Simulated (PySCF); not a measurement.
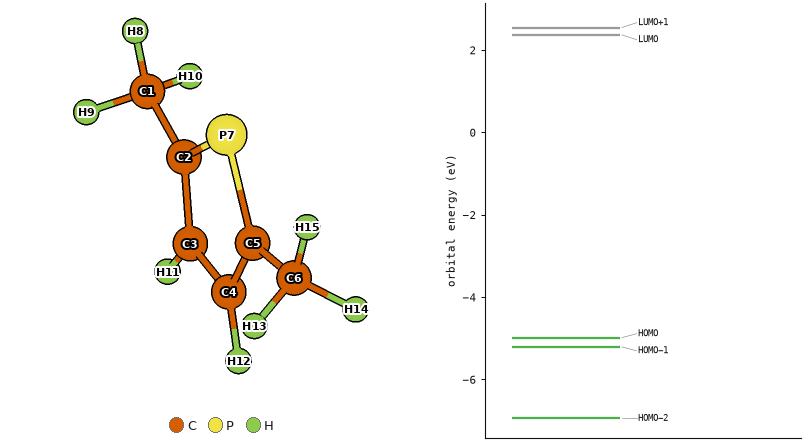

C₆H₈P⁻, SMILES Cc1ccc(C)[p-]1. Kohn-Sham orbital energies near the frontier, CAM-B3LYP/def2-SVPD (IEF-PCM chloroform) in PySCF 2.14.0, at a PBE0-D3(BJ)/def2-SVP geometry (no frequency check); empty levels in grey, levels within 0.03 eV side by side.

Where do the frontier orbitals lie?

Answer. HOMO at −4.98 eV, LUMO at 2.37 eV, 7.35 eV apart.

List the levels with the atoms that carry most of them (a dash for levels above zero or within 0.03 eV of another, where shares mean little).

Answer.
```csv
orbital,energy (eV),Löwdin shares
LUMO+1,2.55,–
LUMO,2.37,–
HOMO,−4.98,"P7 40 %, C4/C3 15 % each"
HOMO−1,−5.21,"C5/C2 24 % each, C3/C4 15 % each"
HOMO−2,−6.95,"P7 64 %, C2/C5 11 % each"
```

Caveats: empty levels above zero depend strongly on the basis.

Cost: the TDDFT CAM-B3LYP/def2-SVPD run behind this (15 atoms in its input) took 37 s (wall time) on one thread of Arm Neoverse V1, with a peak memory of 1 GiB. The host was shared, so the time is rough.
